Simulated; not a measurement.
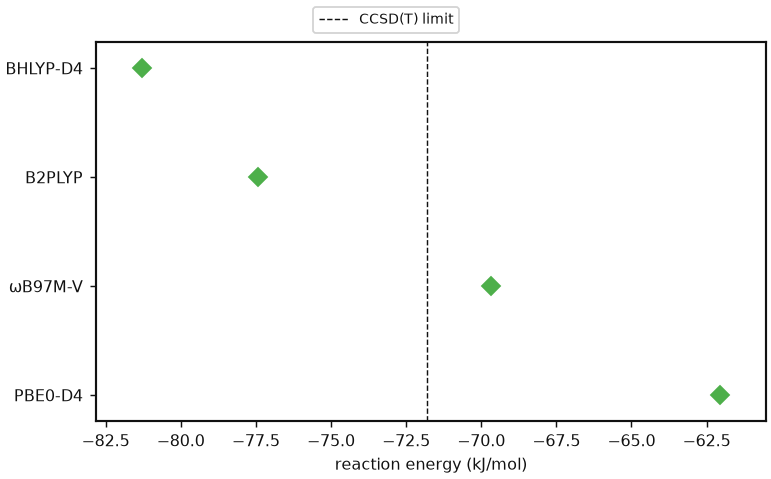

Electronic reaction energy of CH₇BSSi ([SiH3]CBS) + AlBH₄O (O[BH][AlH2]) → AlBSiH₆O ([AlH2][BH]O[SiH3]) + CH₅BS (CBS) (SMILES in brackets) at several levels (functionals in def2-TZVPP unless a basis is named), isolated molecules at PBE0-D4 triple-zeta geometries, minima by their frequencies, no zero-point or thermal terms. The line is frozen-core CCSD(T) at the basis limit (MP2 extrapolated from triple and quadruple zeta, plus CCSD(T) less MP2 in a smaller set). B2PLYP holds a correlation term that converges slowly with the basis, so part of the distance to the limit is basis error. No dispersion term is added to B2PLYP.

Question: What range do the values span, the line included?

Answer: From −81.3 kJ/mol (BHLYP-D4) to −62.0 kJ/mol (PBE0-D4).

Question: Give the values.

Answer:
| level | kJ/mol | less CCSD(T) limit |
| --- | --- | --- |
| BHLYP-D4 | −81.3 | −9.5 |
| B2PLYP | −77.4 | −5.6 |
| ωB97M-V | −69.7 | 2.1 |
| PBE0-D4 | −62.0 | 9.7 |
| CCSD(T) limit | −71.8 | 0.0 |

Note: one conformer of each flexible molecule.
